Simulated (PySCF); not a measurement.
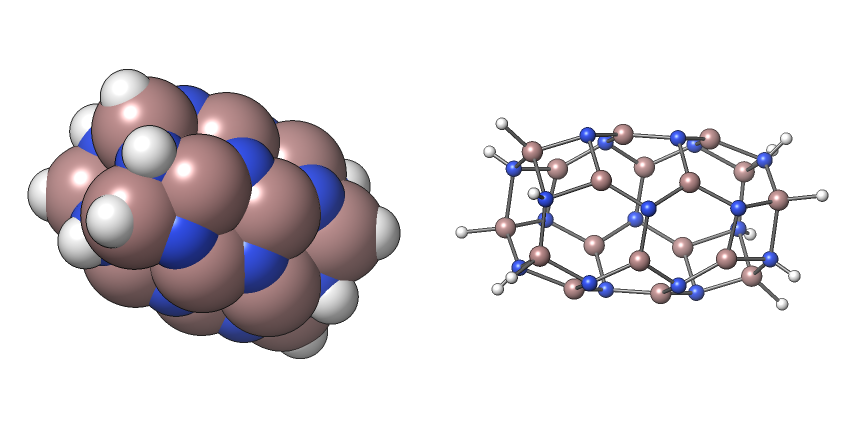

Two views of one molecule. Colours: gallium pink, nitrogen blue, hydrogen white.

The computed structure is the end point of a GFN2-xTB optimisation. No frequency run is at hand to confirm it as a minimum.

Count the atoms of each element.

Answer. Ga₁₈H₁₂N₁₈, 48 atoms: 18 gallium, 12 hydrogen and 18 nitrogen.

How many sets of symmetry-equivalent atoms are there?

Answer. 8: 6 Ga, 6 N, 6 N, 6 Ga, 6 Ga, 6 N, 6 H, 6 H.

Timing: the run behind this (48 atoms in its input) took 4 min of wall time on 8 threads of Arm Neoverse V1, with a peak memory of 4.7 GiB. The host was shared with other jobs, which can slow a run.
